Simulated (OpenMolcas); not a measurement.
**UPBE50/ANO-S-VDZP (Cholesky decomposition, C-PCM ethanol, tessera area 1) run of FGaHS (SMILES [F][Ga][SH])**

We compute a single-point energy of FGaHS. 

The calculation is run with OpenMolcas 26.06.

## (1) The molecule

The species is FGaHS (4 atoms), typed as a doublet with charge 0. SMILES: `[F][Ga][SH]`. The shape comes from GFN2-xTB, which is rough for such elements, and wasn't checked as a minimum.

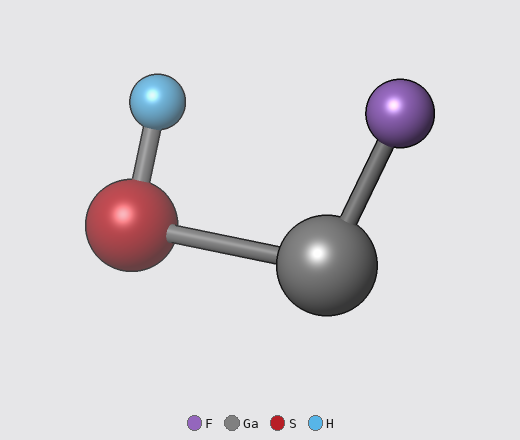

Viewed from a chosen angle; fluorine purple, gallium grey, sulfur red, hydrogen blue.

## (2) The energy at UPBE50/ANO-S-VDZP (Cholesky decomposition, C-PCM ethanol, tessera area 1)

Contents of test.input:

```
* FGaHS Kohn-Sham DFT

&GATEWAY
 COORD
 4
 bohr
 F      0.55472910    -0.45119101     3.43162926
 Ga    -1.88793088     0.75135511     1.37653320
 S     -0.39465040     0.33136348    -2.87272386
 H      1.72783329    -0.63152757    -1.93543860
 BASIS = ANO-S-VDZP
 GROUP = NoSym
 RF-INPUT
 PCM-Model
 Solvent=ethanol
 Conductor
 AAre=1
 End of RF-Input

&SEWARD
 MEDIUM

&SCF
 UHF
 SPIN = 2
 KSDFT = HYB_GGA_XC_PBE50
 PRORBITALS = 1 2
```

On the command line:

```console
$ export MOLCAS_MEM=1860
$ pymolcas test.input > test.log
```

Standard output:

```text
--- Start Module: gateway ---

                                              &GATEWAY

                       available to each process: 1.9 GB of memory, 1 thread

++    Symmetry information:
      ---------------------

                    Character Table for C1

                             E
                    a        1  x, y, xy, Rz, z, xz, Ry, yz, Rx, I
--

++    Basis set information:
      ----------------------

      Basis set label: F.ANO-S...3S2P1D.

      Electronic valence basis set:
      ------------------
      Associated Effective Charge   9.000000 au
      Associated Actual Charge      9.000000 au
      Nuclear Model: Point charge

      Shell  nPrim  nBasis  Cartesian Spherical Contaminant
         s      10       3        X
         p       6       2        X
         d       3       1                 X

      Basis set label: GA.ANO-S...5S4P2D.

      Electronic valence basis set:
      ------------------
      Associated Effective Charge  31.000000 au
      Associated Actual Charge     31.000000 au
      Nuclear Model: Point charge

      Shell  nPrim  nBasis  Cartesian Spherical Contaminant
         s      17       5        X
         p      15       4        X
         d       9       2                 X

      Basis set label: S.ANO-S...4S3P1D.

      Electronic valence basis set:
      ------------------
      Associated Effective Charge  16.000000 au
      Associated Actual Charge     16.000000 au
      Nuclear Model: Point charge

      Shell  nPrim  nBasis  Cartesian Spherical Contaminant
         s      13       4        X
         p      10       3        X
         d       4       1                 X

      Basis set label: H.ANO-S...2S1P.

      Electronic valence basis set:
      ------------------
      Associated Effective Charge   1.000000 au
      Associated Actual Charge      1.000000 au
      Nuclear Model: Point charge

      Shell  nPrim  nBasis  Cartesian Spherical Contaminant
         s       7       2        X
         p       3       1        X
--

++    Molecular structure info:
      -------------------------

                    ************************************************
                    **** Cartesian Coordinates / bohr, angstrom ****
                    ************************************************

     Center  Label                x              y              z                     x              y              z
        1      F1               0.554729      -0.451191       3.431629              0.293550      -0.238760       1.815940
        2      GA2             -1.887931       0.751355       1.376533             -0.999050       0.397600       0.728430
        3      S3              -0.394650       0.331363      -2.872724             -0.208840       0.175350      -1.520180
        4      H4               1.727833      -0.631528      -1.935439              0.914330      -0.334190      -1.024190

                    ***************************************
                    *    InterNuclear Distances / bohr    *
                    ***************************************

               1 F1            2 GA2           3 S3            4 H4
    1 F1       0.000000
    2 GA2      3.411176        0.000000
    3 S3       6.423284        4.523546        0.000000
    4 H4       5.496736        5.094632        2.512091        0.000000

                    *******************************************
                    *    InterNuclear Distances / angstrom    *
                    *******************************************

               1 F1            2 GA2           3 S3            4 H4
    1 F1       0.000000
    2 GA2      1.805117        0.000000
    3 S3       3.399056        2.393757        0.000000
    4 H4       2.908748        2.695963        1.329341        0.000000
--

            Nuclear Potential Energy            227.94827175 au

--- Stop Module: gateway /rc=_RC_ALL_IS_WELL_ ---

--- Start Module: seward ---

                                              &SEWARD

                       available to each process: 1.9 GB of memory, 1 thread

               SEWARD will generate:
                  Multipole Moment integrals up to order  2
                  Kinetic Energy integrals
                  Nuclear Attraction integrals (point charge)
                  One-Electron Hamiltonian integrals
                  Velocity integrals
                  Reaction Field integrals (PCM)
                  Orbital angular momentum around ( -1.0791   0.4398   0.5482 )
                  Velocity quadrupole around ( -1.0791   0.4398   0.5482 )
                  Cholesky decomposed two-electron repulsion integrals
                   - CD Threshold:   1.00E-06

                   Integrals are discarded if absolute value <: 1.00E-40
                   Integral cutoff threshold is set to       <: 1.00E-40

            Nuclear Potential Energy            227.94827175 au

      Basis set specifications :
      Symmetry species         a
      Basis functions           64

--- Stop Module: seward /rc=_RC_ALL_IS_WELL_ ---
--- Module seward spent 4 seconds ---

--- Start Module: scf ---

                                                &SCF

                       available to each process: 1.9 GB of memory, 1 thread

++    Input section:
      --------------

      Header of the integral files:

[... 9 lines left out ...]
      Nuclear repulsion energy =  227.94827175
[... 73 lines left out ...]
++ Convergence information
                               UHF [...]      iterations: Energy and convergence statistics
[... 20 lines left out ...]
       Convergence after  13 Iterations
[... 3 lines left out ...]
 *                                             SCF/KS-DFT Program, Final results                                             *
 *                                                       Final Results                                                       *
[... 156 lines left out ...]
      NBO located      0.999 non-bonded electrons on atom GA2
      NBO located      0.999 non-bonded electrons on atom GA2
      NBO located      0.999 non-bonded electrons on atom GA2
      NBO located      0.999 non-bonded electrons on atom GA2
      NBO located      0.999 non-bonded electrons on atom GA2
      NBO located      0.999 non-bonded electrons on atom GA2
      NBO located      1.000 non-bonded electrons on atom GA2
      NBO located      0.999 non-bonded electrons on atom GA2
      NBO located      1.000 non-bonded electrons on atom GA2
      NBO located      1.000 non-bonded electrons on atom GA2
      NBO located      1.000 non-bonded electrons on atom GA2
      NBO located      1.000 non-bonded electrons on atom GA2
      NBO located      0.998 non-bonded electrons on atom S3
      NBO located      0.999 non-bonded electrons on atom S3
      NBO located      1.000 non-bonded electrons on atom S3
      NBO located      1.000 non-bonded electrons on atom S3
      NBO located      1.000 non-bonded electrons on atom S3
      The remaining    8.268 electrons are to be considered as diffuse
--

++    Molecular orbitals:
      -------------------

      Title: Natural orbitals

      Molecular orbitals for symmetry species 1: a

      Basis set list:
        1 F1     1s                 14 F1     3d2+               27 GA2    5py                40 GA2    3d2+               53 S3     3pz
        2 F1     2s                 15 GA2    1s                 28 GA2    2pz                41 GA2    4d2+               54 S3     4pz
        3 F1     3s                 16 GA2    2s                 29 GA2    3pz                42 S3     1s                 55 S3     3d2-
        4 F1     2px                17 GA2    3s                 30 GA2    4pz                43 S3     2s                 56 S3     3d1-
        5 F1     3px                18 GA2    4s                 31 GA2    5pz                44 S3     3s                 57 S3     3d0
        6 F1     2py                19 GA2    5s                 32 GA2    3d2-               45 S3     4s                 58 S3     3d1+
        7 F1     3py                20 GA2    2px                33 GA2    4d2-               46 S3     2px                59 S3     3d2+
        8 F1     2pz                21 GA2    3px                34 GA2    3d1-               47 S3     3px                60 H4     1s
        9 F1     3pz                22 GA2    4px                35 GA2    4d1-               48 S3     4px                61 H4     2s
       10 F1     3d2-               23 GA2    5px                36 GA2    3d0                49 S3     2py                62 H4     2px
       11 F1     3d1-               24 GA2    2py                37 GA2    4d0                50 S3     3py                63 H4     2py
       12 F1     3d0                25 GA2    3py                38 GA2    3d1+               51 S3     4py                64 H4     2pz
       13 F1     3d1+               26 GA2    4py                39 GA2    4d1+               52 S3     2pz

  Index Energy  Occupation Coefficients ...

    1 -374.9071    2.0000         15 GA2    1s     ( 0.995),

    2  -90.0074    2.0000         42 S3     1s     ( 0.999),
[... 17 lines of this table left out ...]
   11   -4.9150    2.0000         21 GA2    3px    ( 0.579),    25 GA2    3py    (-0.351),    29 GA2    3pz    (-0.359),    46 S3     2px    (-0.403),
                                  52 S3     2pz    (-0.396),

   12   -4.4105    2.0000         21 GA2    3px    (-0.440),    25 GA2    3py    (-0.799),

   13   -5.8678    2.0000         29 GA2    3pz    ( 0.461),    52 S3     2pz    (-0.788),
[... 40 lines of this table left out ...]
   32    0.4456    0.0002         30 GA2    4pz    ( 0.646),    44 S3     3s     ( 0.432),    53 S3     3pz    ( 0.367),    57 S3     3d0    ( 0.514),
                                  58 S3     3d1+   (-0.539),

   33    0.1173    0.0001         26 GA2    4py    (-0.680),    27 GA2    5py    ( 0.363),

   34    0.4984    0.0000          5 F1     3px    (-0.468),    31 GA2    5pz    ( 0.445),    37 GA2    4d0    (-0.600),    39 GA2    4d1+   ( 0.667),
[... 30 lines of this table left out ...]
   46    0.7112    0.0000         18 GA2    4s     ( 0.918),    44 S3     3s     ( 0.694),    48 S3     4px    ( 0.743),    60 H4     1s     (-1.237),
                                  61 H4     2s     (-1.003),

   47    0.3883    0.0000         51 S3     4py    ( 0.448),    56 S3     3d1-   ( 0.463),

   48    0.5118    0.0000         26 GA2    4py    (-0.642),    35 GA2    4d1-   ( 0.445),    50 S3     3py    ( 0.396),    51 S3     4py    ( 0.687),
                                  56 S3     3d1-   ( 0.545),

   49    0.4456    0.0000         22 GA2    4px    ( 0.469),    44 S3     3s     (-0.584),    45 S3     4s     (-0.679),    47 S3     3px    (-0.478),
                                  48 S3     4px    (-0.835),    54 S3     4pz    (-0.601),    60 H4     1s     ( 0.764),    61 H4     2s     ( 0.531),

[... 7 lines of this table left out ...]
   53    0.6212    0.0000          9 F1     3pz    ( 0.520),    18 GA2    4s     ( 0.387),    30 GA2    4pz    (-0.672),    39 GA2    4d1+   (-0.435),
                                  54 S3     4pz    (-0.375),

   54    0.8241    0.0000          2 F1     2s     ( 0.704),     3 F1     3s     ( 0.695),     9 F1     3pz    (-0.758),    18 GA2    4s     (-0.550),
                                  22 GA2    4px    (-0.596),    30 GA2    4pz    (-0.887),

   55    0.6332    0.0000          7 F1     3py    (-0.580),    26 GA2    4py    ( 0.324),    27 GA2    5py    (-0.410),    33 GA2    4d2-   ( 0.403),
                                  41 GA2    4d2+   ( 0.427),

   56    2.0798    0.0000         13 F1     3d1+   (-0.586),    44 S3     3s     ( 0.614),    47 S3     3px    ( 0.548),    60 H4     1s     (-1.094),

   57    2.0557    0.0000         10 F1     3d2-   ( 0.353),    11 F1     3d1-   (-0.580),    44 S3     3s     ( 0.700),    47 S3     3px    ( 0.421),
[... 7 lines of this table left out ...]
   60    2.2468    0.0000         12 F1     3d0    (-0.675),    44 S3     3s     ( 0.599),    47 S3     3px    ( 0.514),    60 H4     1s     (-0.789),
                                  64 H4     2pz    ( 0.549),

   61    0.9965    0.0000          9 F1     3pz    (-0.414),    18 GA2    4s     (-0.587),    30 GA2    4pz    ( 0.391),    44 S3     3s     ( 0.482),
                                  53 S3     3pz    ( 0.573),    62 H4     2px    ( 0.603),    64 H4     2pz    (-0.729),

--

++    Molecular properties:
      ---------------------

      Charge (e):
                      =   -0.0000
      Dipole Moment (debye):
      Origin of the operator (angstrom)=   -0.5710    0.2327    0.2901
                   X= -2.7675E+00               Y=  1.2220E+00               Z=  2.4012E-01           Total=  3.0348E+00
      Quadrupole Moment (debye*angstrom):
      Origin of the operator (angstrom)=   -0.5710    0.2327    0.2901
                  XX= -3.3326E+01              XY= -1.0160E-01              XZ= -4.4174E+00              YY= -3.4388E+01
                  YZ=  2.4325E+00              ZZ= -4.2650E+01
      In traceless form (debye*angstrom)
                  XX=  5.1924E+00              XY= -1.5240E-01              XZ= -6.6260E+00              YY=  3.6002E+00
                  YZ=  3.6488E+00              ZZ= -8.7926E+00
--

--- Stop Module: scf /rc=_RC_ALL_IS_WELL_ ---
--- Module scf spent 8 seconds ---

.##################.
.# Happy landing! #.
.##################.

    Timing: Wall=13.41 User=12.12 System=1.28
```

Wall time 14 s (1 thread of Arm Neoverse V1, shared host); peak memory 0.25 GiB.

## (3) What came out

Level: UPBE50/ANO-S-VDZP (Cholesky decomposition, C-PCM ethanol, tessera area 1).

| quantity | value |
| --- | --- |
| total energy | -2423.19273 Eh |
| dipole moment | 3.03 D |
| HOMO energy (highest over α and β) | -8.04 eV |
| LUMO energy (lowest over α and β) | -2.99 eV |
| ⟨S²⟩ | 0.759 |

In words: Mulliken charges run from -0.62 on F1 to +0.78 on Ga2.
